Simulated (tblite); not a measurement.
Relaxed scan, with input and output: C₆H₇NSn

- system: C₆H₇NSn, SMILES N#CC1=C[C@@H]([SnH3])C=C1
- method: GFN2-xTB relaxed scan under a harmonic restraint, gas phase (tblite 0.8.0)

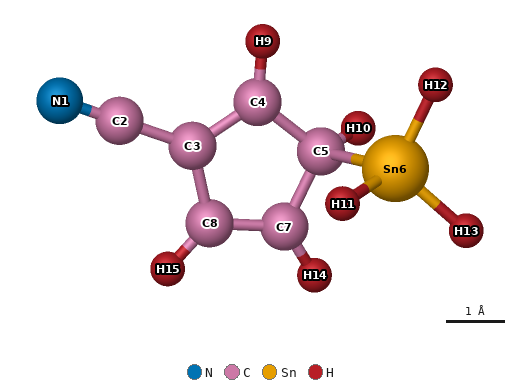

*The structure (ball-and-stick view, seen at a tilt; atoms are numbered from 1 in the order of the input). Sticks mark near contacts.*

Bond lengths as drawn: C–C 1.35 to 1.47 Å, C–H 1.07 to 1.09 Å, C–N 1.15 Å, C–Sn 2.21 Å and H–Sn 1.66 to 1.67 Å.

### The input
```
{"job": {"xc": "GFN2-xTB", "basis": "xTB", "coordinate": [["d", [5, 4], 1], ["d", [5, 6], -1]], "kind": "drive"}, "charge": 0, "multiplicity": 1}
N     -0.475295     4.725595     0.879991
C     -0.785459     3.620875     0.891026
C     -1.171500     2.271329     0.910673
C     -0.426349     1.211347     0.494837
C     -1.190264    -0.013932     0.731160
Sn    -0.210505    -1.001982     2.453914
C     -2.492355     0.456770     1.225688
C     -2.457264     1.795346     1.363418
H      0.554898     1.244122     0.057888
H     -1.200602    -0.747233    -0.069749
H     -0.145014     0.060703     3.729189
H      1.335545    -1.486618     2.040811
H     -1.084564    -2.356497     2.898863
H     -3.321893    -0.194818     1.430877
H     -3.241677     2.436007     1.723369
```

The first line tells a small driver script what to run in tblite; the rest is the geometry in Å.

Launched with:
```bash
OMP_NUM_THREADS=1 python <driver script> task.json out
```

### Output
```
point  coordinate     E/eV
  0     -0.623     -580.40475
  1     -0.483     -580.34513
  2     -0.339     -580.25521
  3     -0.186     -580.14754
  4      0.001     -580.09204
```

### Results in brief

| quantity | value |
| --- | --- |
| outcome | converged |
| hardware | 1 CPU thread, shared host |
| wall time | 2.2 s |
| peak memory | 0.19 GiB |

Hardware used: one thread of Arm Neoverse N1. The machine was shared with other jobs.
